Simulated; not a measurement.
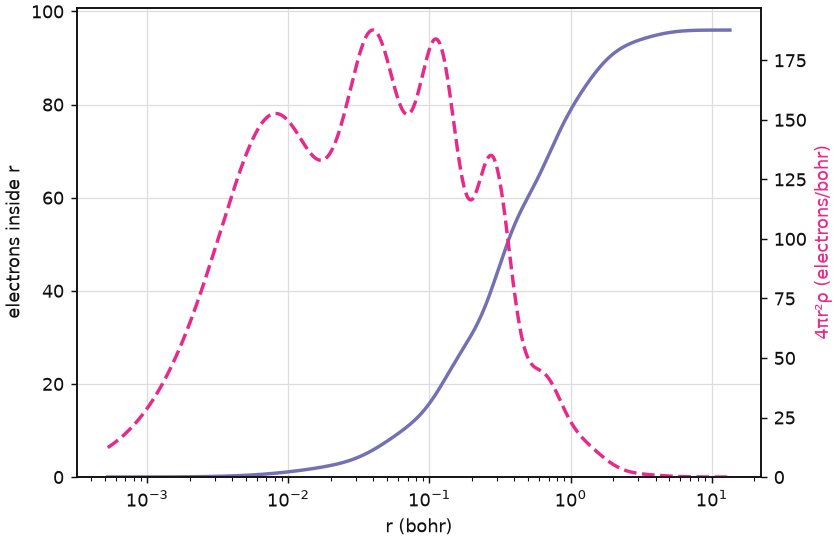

The neutral curium atom in the configuration [Rn] 5f7 6d1 7s2 (5f5/2: 6, 5f7/2: 1, 6d3/2: 1). Method: Dirac Kohn-Sham, Slater X-alpha with alpha = 0.64, spin-unpolarised, spherical densities, finite nucleus; computed with the in-house radial solver.

The plot shows the number of electrons inside radius r (solid) and the radial density 4πr²ρ (dashed).

Describe it and give its main numbers.

The count levels off at 96 electrons. Half of them lie within 0.336 bohr, 90 % within 1.46 bohr and 99 % within 4.23 bohr. The radial density has minima at 0.0170, 0.0697 and 0.195 bohr, where the count stands at 2.1, 10.8 and 30.2; these part the shells that the density resolves.

Run time: the run behind this took 0.28 s of wall time on one thread (processor not recorded).
